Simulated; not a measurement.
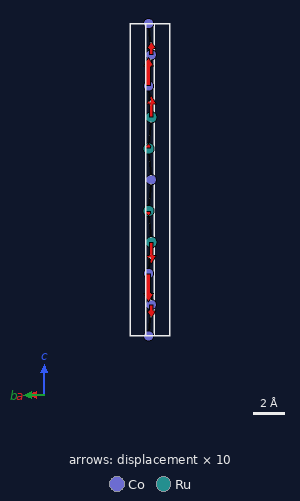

This is a relaxation of solid Co$_{3}$Ru$_{2}$ (a generated structure, set up in P-6m2) (coarse preliminary run). The starting structure is drawn; red arrows show the displacements (the part carried along by the change of the cell is left out), 10 times their true length.

A ball-and-stick model of the cell of the calculation, seen from a free direction.

Level of theory: DFT PBE, scalar-relativistic, plane waves, PAW. Settings: plane-wave cutoff 420 eV; k-point mesh 6 × 6 × 1; occupations gaussian; smearing width 0.1 eV; collinear spin; cell and atoms relaxed; force threshold 0.04 eV/Å; at most 70 steps.

### What did the optimiser do to the structure, and how much energy did it gain?

After 3 accepted moves (4 points after the start) the energy has fallen by 64.3 meV per atom. The largest force component goes from 1.4 to 0.0053 eV/Å. Pressure: 17.66 GPa at the start and 0.10 GPa at the end. At 1 point the geometry stayed and the basis and grid were re-selected for the new cell (energy shift of 0.6 meV per atom at most each time). The largest moves relative to the cell, 0.19 Å, are those of Co atoms. Largest moves by element: Co 0.19 Å, Ru 0.15 Å. The volume changes by +5.2 %, with a = b 2.570 → 2.631 Å (+2.4 %), c 20.317 → 20.405 Å (+0.4 %). Some distances before and after: Ru–Ru 2.516 → 2.635 Å, Co–Ru 2.516 → 2.580 Å, Ru–Ru 2.570 → 2.631 Å, Co–Co 2.570 → 2.631 Å. The space group stays P-6m2 (No. 187). The run took 3.2 min on 4 threads of AMD EPYC (Zen 3), on a shared host, peak memory 0.7 GiB.

Limits of the set-up: the k-point mesh may be coarse for a cell with partly filled bands.
